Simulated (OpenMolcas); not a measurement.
# NH+ (SMILES [NH+]), step by step

We compute a series of 9 runs (ROHF/ANO-RCC-MB, CASSCF(5,5)/ANO-RCC-VTZP, DMRG(5,5)/ANO-RCC-VTZP) of NH+. The setting varied is the bond dimension. 

Program for the calculation: OpenMolcas 26.06.

## 1. The molecule

NH+ has 2 atoms, charge +1, and is taken as a doublet. As SMILES, `[NH+]`. The shape is that of a GFN2-xTB optimisation.

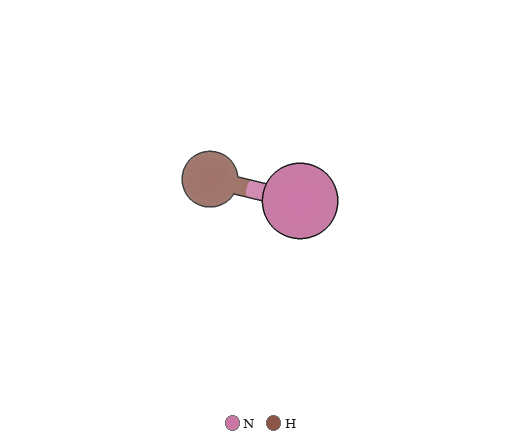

The structure, seen from a chosen angle (nitrogen pink, hydrogen brown).

## 2. The energy at ROHF/ANO-RCC-MB (DKH2) (run 1)

step1.input reads:

```
&GATEWAY
 COORD
 2
 angstrom
 N        0.000000       0.000000       0.000000
 H        0.000000       0.000000       1.092650
 BASIS
 ANO-RCC-MB
 GROUP
 NoSym

&SEWARD

&SCF
 UHF
 CHARGE
 1
 SPIN
 2
 PRORBITALS
 1 1

&RASSCF
 FILEORB
 $Project.UnaOrb
 SPIN
 2
 NACTEL
 1 0 0
 INACTIVE
 3
 RAS2
 1
 OUTORBITALS
 Canonical
 ORBLISTING
 Nothing
```

Launch:

```bash
$ export MOLCAS_MEM=1860
$ pymolcas step1.input > step1.log
```

What it wrote (excerpt; [...] marks lines left out):

```text
--- Start Module: gateway ---
[...]
--- Stop Module: gateway /rc=_RC_ALL_IS_WELL_ ---
[...]
      Basis functions            6
[...]
--- Start Module: scf ---
[...]
       Convergence after  15 Iterations
[...]
::    Total SCF energy                                -54.4592039503
[...]
      Total spin, S                                     0.5014128655
[...]
--- Stop Module: scf /rc=_RC_ALL_IS_WELL_ ---
[...]
--- Start Module: rasscf ---
[...]
      Number of active orbitals                  1
[...]
      Spin quantum number                      0.5
[...]
      Active orbitals                            1
[...]
      Number of CSFs                             1
[...]
      Number of root(s) required                 1
[...]
      Convergence after  5 iterations
[...]
      printout of CI-coefficients larger than  0.05 for root  1
      energy=     -54.458333
      conf/sym  1     Coeff  Weight
             1  u   1.00000 1.00000
      Natural orbitals and occupation numbers for root  1
      sym 1:   1.000000
      ************************************************************************************************************************
      *                                                    Final results                                                     *
[...]
::    RASSCF root number  1 Total energy:    -54.45833253
[...]
      Total electronic charge=    7.000000
      Total            charge=    1.000000
[...]
      Dipole Moment (debye):
      Origin of the operator (angstrom)=    0.0000    0.0000    0.0734
                   X= -1.7568E-14               Y=  5.6117E-15               Z=  2.4914E+00           Total=  2.4914E+00
      Center of Charge (angstrom)
[...]
--- Stop Module: rasscf /rc=_RC_ALL_IS_WELL_ ---
[...]
```

It took 4.5 s on 1 thread of Intel Xeon Platinum 8175M at 2.50GHz (Skylake/Cascade Lake), shared host; peak memory 0.37 GiB.

## 3. The energy at CASSCF(5,5)/ANO-RCC-VTZP (DKH2, RICD fitting) (run 2)

step2.input reads:

```
* HN CASSCF
&GATEWAY
Coord
2
angstrom
N        0.000000       0.000000       0.000000
H        0.000000       0.000000       1.092650
Basis = ANO-RCC-MB
Group = NoSym
&SEWARD
&RASSCF
FileOrb = $CurrDir/step1.RasOrb
Spin = 2
Nactel = 5 0 0
Inactive = 1
Ras2 = 5
OrbListing = Nothing
>>> COPY $Project.RunFile RUNFIL1
>>> COPY $Project.RasOrb INPORB
&GATEWAY
Coord
2
angstrom
N        0.000000       0.000000       0.000000
H        0.000000       0.000000       1.092650
Basis = ANO-RCC-VTZP
Group = NoSym
RICD
&SEWARD
>>> COPY $Project.RunFile RUNFIL2
&EXPBAS
&RASSCF
FileOrb = $Project.ExpOrb
Spin = 2
Nactel = 5 0 0
Inactive = 1
Ras2 = 5
OrbListing = Nothing
OrbAppear = Compact
```

Launch:

```bash
$ export MOLCAS_MEM=1860
$ pymolcas step2.input > step2.log
```

What it wrote (excerpt; [...] marks lines left out):

```text
--- Start Module: gateway ---
[...]
--- Stop Module: gateway /rc=_RC_ALL_IS_WELL_ ---
[...]
      Basis functions            6
[...]
      Number of active orbitals                  5
[...]
      Spin quantum number                      0.5
[...]
      Active orbitals                            5
[...]
      Number of CSFs                            75
[...]
      Number of root(s) required                 1
[...]
      Convergence after  4 iterations
[...]
      printout of CI-coefficients larger than  0.05 for root  1
      energy=     -54.497624
      conf/sym  11111     Coeff  Weight
             1  22u00  -0.97989 0.96019
            30  20u20  -0.15074 0.02272
            37  udu02   0.05765 0.00332
            38  02u20  -0.05249 0.00276
            41  02u02  -0.07760 0.00602
      Natural orbitals and occupation numbers for root  1
      sym 1:   1.975231   1.946668   1.000000   0.053849   0.024252
      ************************************************************************************************************************
      *                                                    Final results                                                     *
[...]
::    RASSCF root number  1 Total energy:    -54.49762442
[...]
      Basis functions           44
[...]
--- Start Module: expbas ---
[...]
--- Stop Module: expbas /rc=_RC_ALL_IS_WELL_ ---
--- Start Module: rasscf ---
[...]
      Convergence after 12 iterations
[...]
      Natural orbitals and occupation numbers for root  1
      sym 1:   1.978013   1.934355   1.000000   0.062438   0.025193
      ************************************************************************************************************************
      *                                                    Final results                                                     *
[...]
::    RASSCF root number  1 Total energy:    -54.58741625
[...]
      Total electronic charge=    7.000000
      Total            charge=    1.000000
[...]
      Dipole Moment (debye):
      Origin of the operator (angstrom)=    0.0000    0.0000    0.0734
                   X=  4.5939E-09               Y=  3.8099E-08               Z=  1.9512E+00           Total=  1.9512E+00
      Center of Charge (angstrom)
[...]
--- Stop Module: rasscf /rc=_RC_ALL_IS_WELL_ ---
[...]
```

Run time: 6.6 s. Hardware: 1 thread of Intel Xeon Platinum 8175M at 2.50GHz (Skylake/Cascade Lake), shared host; peak memory 0.37 GiB.

Run 3 isn't shown in full; the table further down has it.

## 4. A single-point energy at DMRG(5,5)/ANO-RCC-VTZP (DKH2, RICD fitting, bond dimension 4) (run 4)

step4.inp reads:

```
>>> EXPORT MOLCAS_PRINT=2

&GATEWAY
 Coord
 2
 angstrom
 N        0.000000       0.000000       0.000000
 H        0.000000       0.000000       1.092650
 Basis = ANO-RCC-VTZP
 Group = NoSym
 RICD

&SEWARD

&RASSCF
 FileOrb = $CurrDir/step2.RasOrb
 Spin = 2
 Nactel = 5 0 0
 Inactive = 1
 Ras2 = 5
 OrbListing = Nothing
 OrbAppear = Compact
 DMRG
 RGInput
 nsweeps = 6
 max_bond_dimension = 4
 EndRG
```

Launch:

```bash
$ export MOLCAS_MEM=1860
$ pymolcas step4.inp > step4.log
```

What it wrote (excerpt; [...] marks lines left out):

```text
--- Start Module: gateway ---
[...]
--- Stop Module: gateway /rc=_RC_ALL_IS_WELL_ ---
--- Start Module: seward ---
[...]
      Basis functions           44
--- Stop Module: seward /rc=_RC_ALL_IS_WELL_ ---
[...]
--- Start Module: rasscf ---
[...]
      Number of active orbitals                  5
[...]
      Spin quantum number                      0.5
[...]
      Active orbitals                            5
[...]
      Jacobi-Davidson threshold                   0.100E-10
[...]
      Number of root(s) required                 1
[...]
      Convergence after  6 iterations
[...]
      Natural orbitals and occupation numbers for root  1
      sym 1:   1.979452   1.939034   0.999999   0.057787   0.023725
      ************************************************************************************************************************
      *                                                    Final results                                                     *
[...]
::    RASSCF root number  1 Total energy:    -54.58638826
[...]
      Total electronic charge=    6.999997
      Total            charge=    1.000003
[...]
      Dipole Moment (debye):
      Origin of the operator (angstrom)=    0.0000    0.0000    0.0734
                   X=  7.0222E-09               Y=  1.2475E-08               Z=  1.9627E+00           Total=  1.9627E+00
      Center of Charge (angstrom)
[...]
--- Stop Module: rasscf /rc=_RC_ALL_IS_WELL_ ---
[...]
```

Run time: 9 s. Hardware: 1 thread of Intel Xeon Platinum 8175M at 2.50GHz (Skylake/Cascade Lake), shared host; peak memory 0.085 GiB.

Runs 5 to 8 aren't shown in full; the table further down has their settings and results.

## 5. The energy at DMRG(5,5)/ANO-RCC-VTZP (DKH2, RICD fitting, bond dimension 128) (run 9)

step9.input reads:

```
&gateway
coord
2
angstrom
N        0.000000       0.000000       0.000000
H        0.000000       0.000000       1.092650
basis=ANO-RCC-VTZP
group=NoSym
ricd
&seward
&rasscf
fileorb=$CurrDir/step2.RasOrb
spin=2
nactel=5 0 0
inactive=1
ras2=5
orblisting=Nothing
orbappear=Compact
dmrg
rginput
nsweeps = 6
max_bond_dimension = 128
EndRG
```

Launch:

```bash
$ export MOLCAS_MEM=1860
$ pymolcas step9.input > step9.log
```

What it wrote (excerpt; [...] marks lines left out):

```text
--- Start Module: gateway ---
[...]
--- Stop Module: gateway /rc=_RC_ALL_IS_WELL_ ---
--- Start Module: seward ---
[...]
      Basis functions           44
--- Stop Module: seward /rc=_RC_ALL_IS_WELL_ ---
[...]
--- Start Module: rasscf ---
[...]
      Number of active orbitals                  5
[...]
      Spin quantum number                      0.5
[...]
      Active orbitals                            5
[...]
      Jacobi-Davidson threshold                   0.100E-10
[...]
      Number of root(s) required                 1
[...]
      Convergence after  4 iterations
[...]
      Natural orbitals and occupation numbers for root  1
      sym 1:   1.978013   1.934355   1.000000   0.062438   0.025193
      ************************************************************************************************************************
      *                                                    Final results                                                     *
[...]
::    RASSCF root number  1 Total energy:    -54.58741625
[...]
      Total electronic charge=    7.000000
      Total            charge=    1.000000
[...]
      Dipole Moment (debye):
      Origin of the operator (angstrom)=    0.0000    0.0000    0.0734
                   X=  4.7758E-09               Y= -4.4336E-08               Z=  1.9512E+00           Total=  1.9512E+00
      Center of Charge (angstrom)
[...]
--- Stop Module: rasscf /rc=_RC_ALL_IS_WELL_ ---
[...]
```

It took 6.9 s on 1 thread of Intel Xeon Platinum 8175M at 2.50GHz (Skylake/Cascade Lake), shared host; peak memory 0.085 GiB.

## 6. All runs side by side

| run | level | bond dimension | integral approximation | energy (Eh) | wall time |
| --- | --- | --- | --- | --- | --- |
| 1 | ROHF/ANO-RCC-MB (DKH2) | – | none | -54.458333 | 4.5 s |
| 2 | CASSCF(5,5)/ANO-RCC-VTZP (DKH2, RICD fitting) | – | RICD | -54.587416 | 6.6 s |
| 3 | DMRG(5,5)/ANO-RCC-VTZP (DKH2, RICD fitting, bond dimension 2) | 2 | RICD | -54.583868 | 18 s |
| 4 | DMRG(5,5)/ANO-RCC-VTZP (DKH2, RICD fitting, bond dimension 4) | 4 | RICD | -54.586388 | 9 s |
| 5 | DMRG(5,5)/ANO-RCC-VTZP (DKH2, RICD fitting, bond dimension 8) | 8 | RICD | -54.587416 | 7.2 s |
| 6 | DMRG(5,5)/ANO-RCC-VTZP (DKH2, RICD fitting, bond dimension 16) | 16 | RICD | -54.587416 | 7.2 s |
| 7 | DMRG(5,5)/ANO-RCC-VTZP (DKH2, RICD fitting, bond dimension 32) | 32 | RICD | -54.587416 | 6.9 s |
| 8 | DMRG(5,5)/ANO-RCC-VTZP (DKH2, RICD fitting, bond dimension 64) | 64 | RICD | -54.587416 | 7.2 s |
| 9 | DMRG(5,5)/ANO-RCC-VTZP (DKH2, RICD fitting, bond dimension 128) | 128 | RICD | -54.587416 | 6.9 s |

Convergence of the total energy of doublet NH+ with the bond dimension, against the last point:

| bond dimension | from the last (mEh) | wall time |
| --- | --- | --- |
| 2 | +3.549 | 18 s |
| 4 | +1.028 | 9 s |
| 8 | +0.000 | 7.2 s |
| 16 | +0.000 | 7.2 s |
| 32 | +0.000 | 6.9 s |
| 64 | +0.000 | 7.2 s |
| 128 | +0.000 | 6.9 s |

## 7. Outcome

| quantity | value |
| --- | --- |
| run 9, DMRG(5,5)/ANO-RCC-VTZP: total energy | -54.58742 Eh |

For the total energy of doublet NH+ to stay within 2 mEh of the last point, 4 is the first point of the series from which all later ones do (9 s against 6.9 s). For the total energy of doublet NH+ to stay within 0.5 mEh of the last point, 8 is the first point of the series from which all later ones do (7.2 s against 6.9 s). In run 1 the basis is minimal, so the values are rough. All runs together took 73 s, the longest 18 s.
